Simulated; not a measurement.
CH$_{6}$Sn: several calculations on one system

Part 1: Relaxation

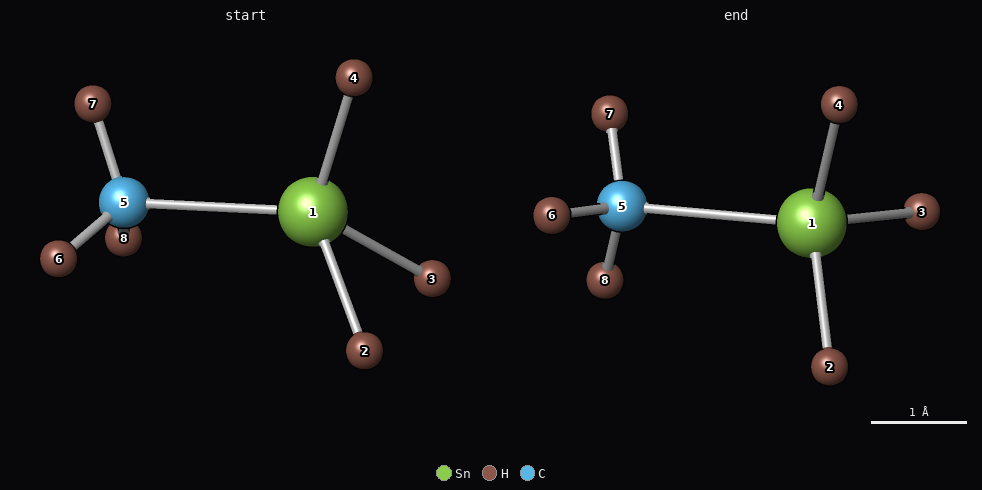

The structure of CH$_{6}$Sn before (left) and after (right) a relaxation, at one scale.

The picture is a ball-and-stick view, seen at a tilt.

The run was meant to prepare an end point of a later path (reaction) calculation, from a guessed geometry; whether the relaxed structure still is that end point isn't judged here.

Computed with an electronic-structure code, RHF/def2-SVP.

Input
```yaml
crystal:
  periodic: [false, false, false]
  atoms:
    - { symbol: Sn, position_ang: [0.097261, -0.018662, 0.076761] }
    - { symbol: H, position_ang: [0.735405, -0.043329, 1.665286] }
    - { symbol: H, position_ang: [1.809068, -0.000965, 0.056201] }
    - { symbol: H, position_ang: [-0.64423, 1.445877, -0.37745] }
    - { symbol: C, position_ang: [-0.945619, -1.752089, -0.668706] }
    - { symbol: H, position_ang: [-1.518372, -2.22188, 0.129722] }
    - { symbol: H, position_ang: [-1.627409, -1.437338, -1.457821] }
    - { symbol: H, position_ang: [-0.241505, -2.477113, -1.074391] }
basis:
  gaussian: { orbitals: def2-SVP }
hamiltonian:
  xc: hf
relax:
  f_tol: 0.03
  max_steps: 50
output:
  orbitals: {}
```

Command:
```bash
dft run input.yaml --threads 1 --pin off --max-ram 2048MiB --backend cpu --events-out ev --progress --plain --runs-dir out
```

What changed between the two?

After 11 accepted moves (14 points after the start) the energy has fallen by 98.4 kJ/mol. Largest force component: 1.9 eV/Å at the start, 0.018 eV/Å at the end. The line search rejected the trial steps at points 6, 8, 11 of the run, counted from 0. The forces were under the threshold at step 5 (counted from 0), but the run went on from there. H3 moves most after the best rigid fit: 0.79 Å. Largest moves by element: H 0.79 Å, Sn 0.15 Å, C 0.08 Å. Near-neighbour distances that change, for instance: Sn1–H4 1.703 → 1.714 Å, Sn1–C5 2.156 → 2.163 Å. Bond angles that change, for instance: H2–Sn1–H3 68.8° → 108.9°, H2–Sn1–C5 119.3° → 110.1°, H2–Sn1–H4 115.0° → 108.8°.

Limits of the set-up: Hartree-Fock leaves out electron correlation.

Part 2: Relaxation

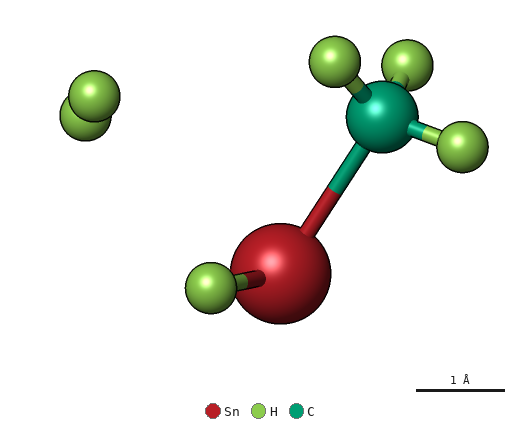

CH6Sn, before the relaxation. Style: ball-and-stick. Shown at a tilt.

The run was meant to prepare an end point of a later path (reaction) calculation, from a guessed geometry; whether the relaxed structure still is that end point isn't judged here.

Theory: RHF/def2-SVP.

Input file:
```yaml
crystal:
  periodic: [false, false, false]
  atoms:
    - { symbol: Sn, position_ang: [-0.00664, 0.303141, -1.217202] }
    - { symbol: H, position_ang: [1.157184, -0.232179, 1.428021] }
    - { symbol: H, position_ang: [1.772343, -0.144218, 1.080147] }
    - { symbol: H, position_ang: [-1.009095, 1.194066, -0.062712] }
    - { symbol: C, position_ang: [-0.929673, -1.656409, -0.762858] }
    - { symbol: H, position_ang: [-1.232638, -1.737078, 0.280894] }
    - { symbol: H, position_ang: [-1.828528, -1.753311, -1.381192] }
    - { symbol: H, position_ang: [-0.258353, -2.479512, -1.015498] }
basis:
  gaussian: { orbitals: def2-SVP }
hamiltonian:
  xc: hf
relax:
  f_tol: 0.03
  max_steps: 50
```

Command:
```bash
dft run input.yaml --threads 1 --pin off --max-ram 2048MiB --backend cpu --events-out ev --progress --plain --runs-dir out
```

**What does the optimiser find from here?**

Over 10 accepted moves (11 points after the start) the energy falls by 0.041 eV. The largest force component goes from 1.4 to 0.013 eV/Å. The line search rejected the trial step at point 10 of the run, counted from 0. H8 moves most after the best rigid fit: 0.48 Å. By element the largest moves are H 0.48 Å, Sn 0.18 Å, C 0.13 Å. Among the contacts that change: H2–H3 0.712 → 0.748 Å. Among other motions, groups turn about Sn1–C5 by about 25°. Cost: 14 s on 1 thread of Arm Neoverse V2, on a shared host, peak memory 0.12 GiB.

The structure at the end:

```xyz
8

Sn   -0.0167    0.2212   -1.3759
H     1.2571    0.0423    1.7526
H     1.9097   -0.1168    1.4236
H    -1.0268    1.1459   -0.2496
C    -0.9786   -1.7052   -0.8707
H    -0.9097   -1.8970    0.2034
H    -2.0422   -1.6565   -1.1241
H    -0.5280   -2.5394   -1.4097
```

After the run, drawn alike:

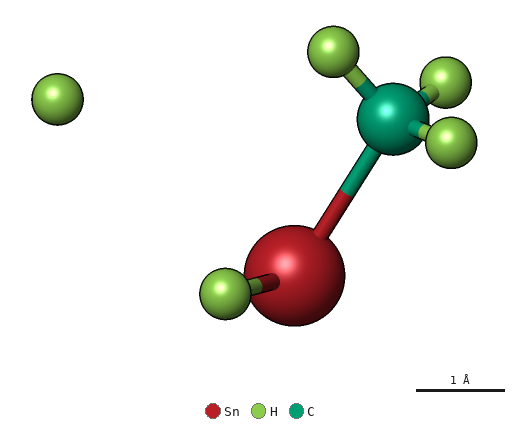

Limits of the set-up: the start holds two separate molecules, 2.9 Å apart at their closest, whose relative position is a soft coordinate and is computed without a dispersion correction; Hartree-Fock leaves out electron correlation.

Part 3: Path

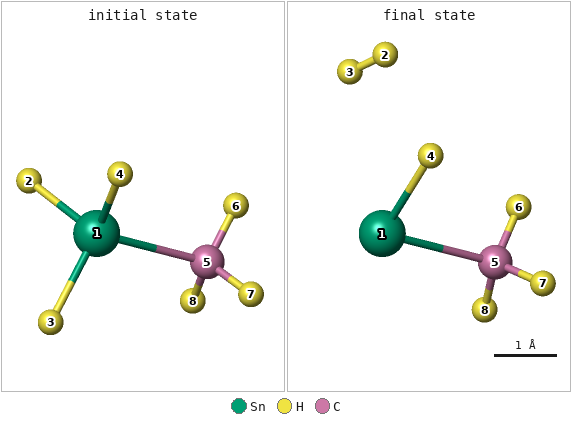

The two relaxed end points of a path for CH6Sn. The picture is a ball-and-stick view, seen at a tilt.

Theory: RHF/def2-SVP.

Settings: 7 movable images; climbing image; force threshold 0.05 eV/Å; iteration limit 60.

Start:
```xyz
8

Sn    0.2181   -0.0311    0.1574
H     0.5675   -0.2761    1.8172
H     1.6914    0.1605   -0.6970
H    -0.7067    1.4025   -0.0063
C    -0.8822   -1.7191   -0.6276
H    -1.8104   -1.8568   -0.0712
H    -1.1260   -1.5558   -1.6783
H    -0.2872   -2.6297   -0.5448
```

End:
```xyz
8

Sn    0.0262    0.1699   -1.4087
H     1.2365    0.0868    1.7488
H     1.8919   -0.0974    1.4391
H    -0.9864    1.1566   -0.3387
C    -0.9836   -1.7166   -0.8497
H    -0.9390   -1.8683    0.2321
H    -2.0411   -1.6571   -1.1257
H    -0.5398   -2.5795   -1.3476
```

What barrier does the band find between them, and by what path?

Forward barrier 2.98 eV, backward barrier 1.99 eV, with image 4 at the top; the reaction energy is +0.99 eV. Breaking: Sn1–H2 (1.71 → 1.91 at the top → 3.38 Å), Sn1–H3 (1.71 → 1.73 at the top → 3.41 Å). Forming: H2–H3 (2.79 → 1.27 at the top → 0.75 Å). The band converged in 22 iterations. The largest component of the band force went from 5.2 to 0.025 eV/Å. The climbing image converged on the top of the path. Its vibrational analysis gives one imaginary mode (1718i cm⁻¹), as a transition state must have.

Energies of the converged images:

| image | path (Å) | E (eV) |
| --- | --- | --- |
| 0 | 0.00 | 0.000 |
| 1 | 0.40 | 0.135 |
| 2 | 0.79 | 0.749 |
| 3 | 1.19 | 1.991 |
| 4 | 1.58 | 2.981 |
| 5 | 2.30 | 1.147 |
| 6 | 3.02 | 1.017 |
| 7 | 3.74 | 1.000 |
| 8 | 4.46 | 0.993 |

The geometry at the top of the path:

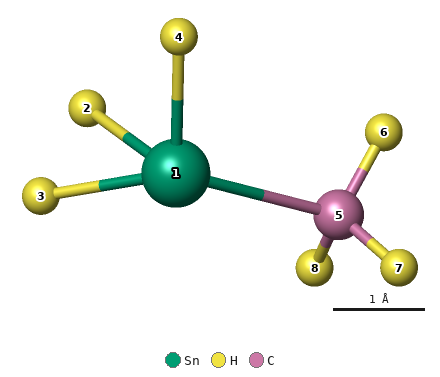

Limits of the set-up: Hartree-Fock leaves out electron correlation.
